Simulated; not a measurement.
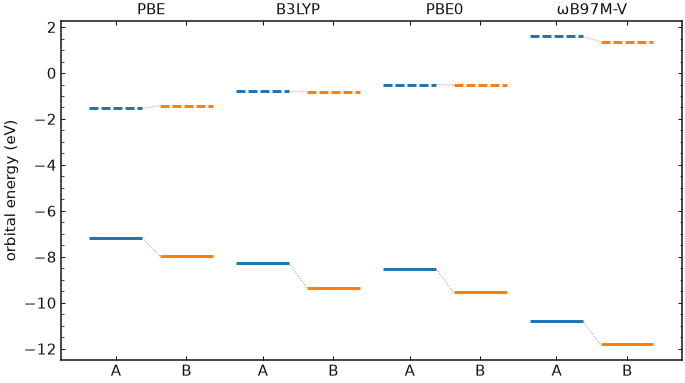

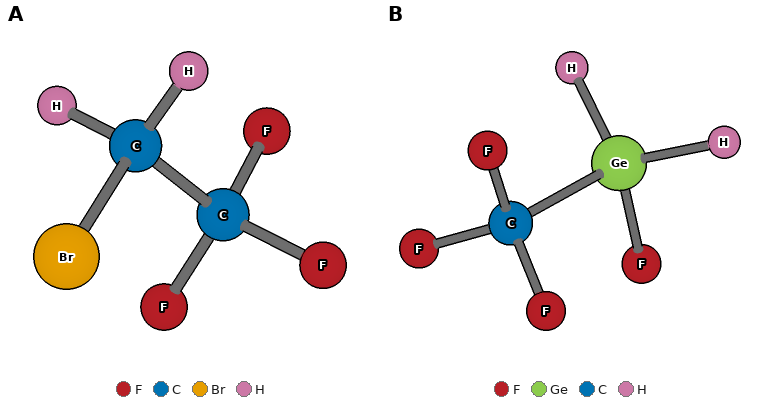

One change: A, C₂H₂BrF₃ (SMILES FC(F)(F)CBr), becomes B, CH₂F₄Ge (SMILES [F][GeH2][C](F)(F)F). CH₂Br (bound through C) on C is replaced by GeH₂F (bound through Ge). HOMO (solid) and LUMO (dashed) computed in def2-TZVPP at PBE0-D4/def2-TZVP geometries, both minima by their frequencies, gas phase. Empty levels above zero depend strongly on the basis.

**What does the change do to HOMO and LUMO?**

PBE: the HOMO falls by 0.80 eV, the LUMO rises by 0.13 eV, and the separation goes from 5.63 to 6.55 eV. B3LYP: the HOMO falls by 1.09 eV, the LUMO hardly moves, and the separation goes from 7.46 to 8.54 eV. PBE0: the HOMO falls by 1.02 eV, the LUMO falls by 0.02 eV, and the separation goes from 8.02 to 9.02 eV. ωB97M-V: the HOMO falls by 1.01 eV, the LUMO falls by 0.23 eV, and the separation goes from 12.40 to 13.18 eV.

**Do the functionals agree on the effect?**

Not on every direction; the HOMO shift lies between −1.09 and −0.80 eV and the LUMO shift between −0.23 and 0.13 eV, while the separations themselves differ by up to 6.8 eV between functionals.
